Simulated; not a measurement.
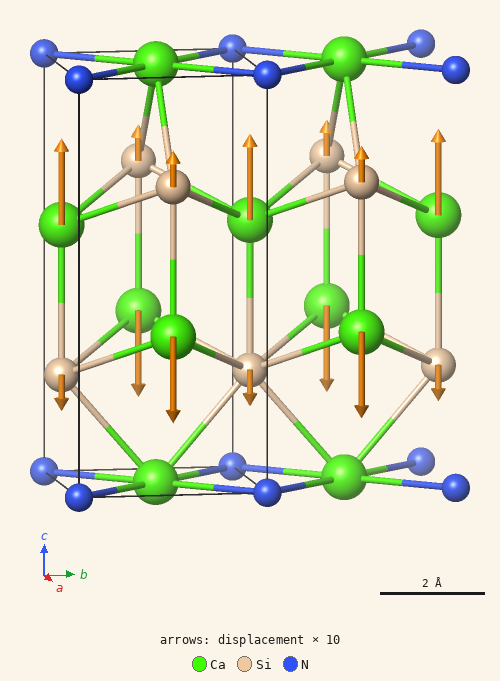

This is a relaxation of crystalline Ca₃Si₂N (a generated structure, set up in P-4m2) (coarse preliminary run). The starting structure is drawn; orange arrows show the displacements (the part carried along by the change of the cell is left out), 10 times their true length.

The picture is a ball-and-stick view of the cell of the calculation, repeated 1 × 2 × 1 with one cell outlined, seen slightly off an axis.

All numbers below come from DFT PBE, scalar-relativistic, plane waves, PAW. (plane-wave cutoff 420 eV; k-point mesh 6 × 6 × 2; occupations gaussian; smearing width 0.1 eV; no spin polarisation; cell and atoms relaxed; force threshold 0.04 eV/Å; at most 70 steps)

Q: Atoms of which element are displaced furthest, and by how much?

A: Calcium: up to 0.17 Å, against 0.07 Å for silicon.

Q: Describe the change and its energy.

A: The largest moves relative to the cell, 0.17 Å, are those of Ca atoms. By element the largest moves are Ca 0.17 Å, Si 0.07 Å. N stays in place. The drawn cell changes as follows: a = b 3.690 → 3.913 Å (+6.0 %), c 8.129 → 8.778 Å (+8.0 %); the volume changes by +21.4 %. Among the contacts that change: Ca–Si 2.918 → 3.390 Å, Ca–Ca 3.271 → 3.707 Å, Ca–N 2.609 → 2.767 Å, Ca–Si 2.820 → 2.968 Å. Among the angles between lasting bonds that change: Si–Ca–Si 140.2° → 143.1°. The space group stays P-4m2 (No. 115). Over 4 accepted moves (6 points after the start) the energy falls by 151 meV per atom. The largest force component goes from 0.61 to 0.0044 eV/Å. Pressure: 12.79 GPa at the start and 0.00 GPa at the end. At 2 points the geometry stayed and the basis and grid were re-selected for the new cell (energy shift of 4.8 meV per atom at most each time).

Limits of the set-up: the k-point mesh may be coarse for a cell with partly filled bands.

The PBE cell relaxation behind this (6 atoms in its input) took 87 s on one thread of Intel Xeon at 2.5 GHz (Skylake/Cascade Lake), with a peak memory of 0.39 GiB. Launch command: `dft run input.yaml --threads 1 --pin off --max-ram 2560MiB --backend cpu --events-out ev --progress --plain --runs-dir out`. The host was shared, and the program was a development build.
